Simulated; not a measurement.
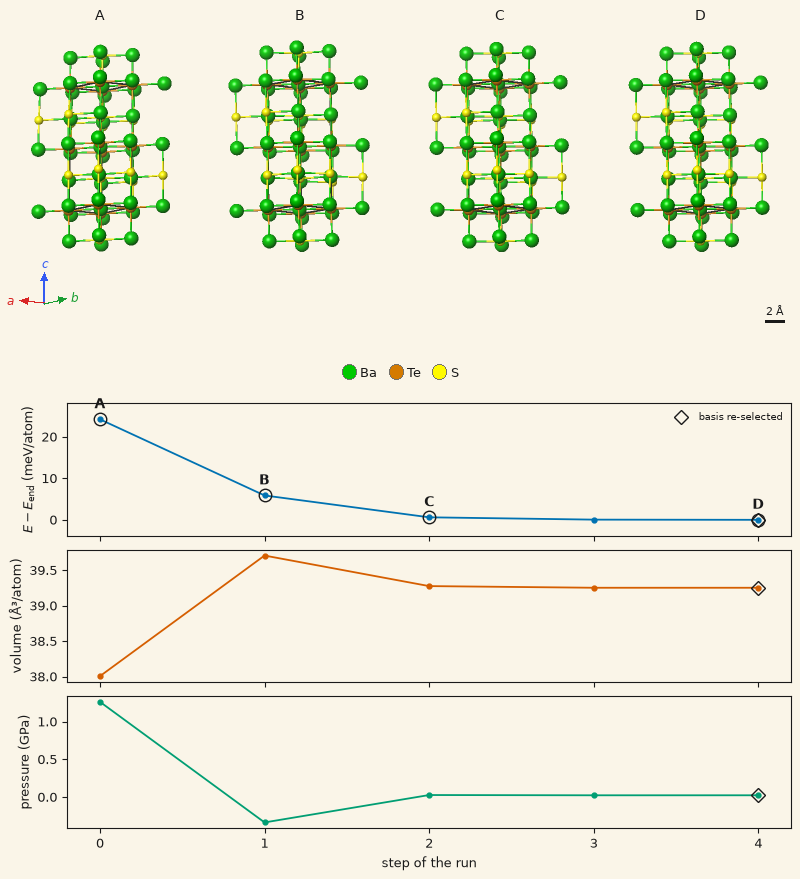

Frames of a relaxation of crystalline Ba₂TeS (a generated structure, set up in P1) (coarse preliminary run), marked on the history of the run. A ball-and-stick model of the cell of the calculation, seen from a free direction.

Computed with DFT PBE, scalar-relativistic, plane waves, PAW. Settings: plane-wave cutoff 420 eV; k-point mesh 4 × 4 × 1; occupations gaussian; smearing width 0.1 eV; no spin polarisation; cell and atoms relaxed; force threshold 0.025 eV/Å; at most 60 steps.

> What happens along the run?

The largest move relative to the cell is that of a Ba atom, 0.14 Å roughly along [0 −3 1]. Largest moves by element: Ba 0.14 Å, S 0.10 Å, Te 0.05 Å. The drawn cell changes as follows: a 4.769 → 4.791 Å (+0.4 %), b 4.772 → 4.787 Å (+0.3 %), c 13.387 → 13.694 Å (+2.3 %), α 86.6° → 90.0°, β 91.0° → 90.0°, γ 90.2° → 90.0°; the volume changes by +3.3 %. Some distances before and after: Ba–Te 3.287 → 3.432 Å, Ba–S 3.389 → 3.529 Å, Ba–Te 3.252 → 3.386 Å, Ba–Te 3.312 → 3.435 Å. Among the angles between lasting bonds that change: Te–Ba–S 94.7° → 88.8°, Te–Ba–S 84.8° → 90.5°, Ba–S–Ba 94.7° → 89.2°. Within 0.06 Å the space group is P1 at the start and P4mm at the end; at a tighter tolerance small leftover displacements or strains of the cell lower it. After 3 accepted moves (4 points after the start) the energy has fallen by 24.2 meV per atom. Largest force component: 0.64 eV/Å at the start, 0.013 eV/Å at the end. The pressure goes from 1.26 to 0.02 GPa. At 1 point the geometry stayed and the basis and grid were re-selected for the new cell (energy shift of less than 0.05 meV per atom at most each time). The run took 90 s on 1 thread of Arm Neoverse V1, with other jobs on the host, peak memory 0.51 GiB. From step 0 to 1: a Ba atom moves most (0.19 Å), volume +4.5 %, energy −18.3 meV per atom. From step 1 to 2: a Ba atom moves most (0.13 Å), volume −1.1 %, energy −5.3 meV per atom. From step 2 to 4: a Ba atom moves most (0.05 Å), energy −0.6 meV per atom.

| step | E − E(0), meV/atom | largest force component, eV/Å | pressure, GPa | volume, Å³/atom | note |
| --- | --- | --- | --- | --- | --- |
| 0 | 0.00 | 0.6358 | 1.26 | 38.006 |  |
| 1 | -18.34 | 0.5242 | -0.34 | 39.707 |  |
| 2 | -23.60 | 0.0807 | 0.03 | 39.276 |  |
| 3 | -24.16 | 0.0129 | 0.02 | 39.252 |  |
| 4 | -24.21 | 0.0129 | 0.02 | 39.252 | same geometry, new basis |
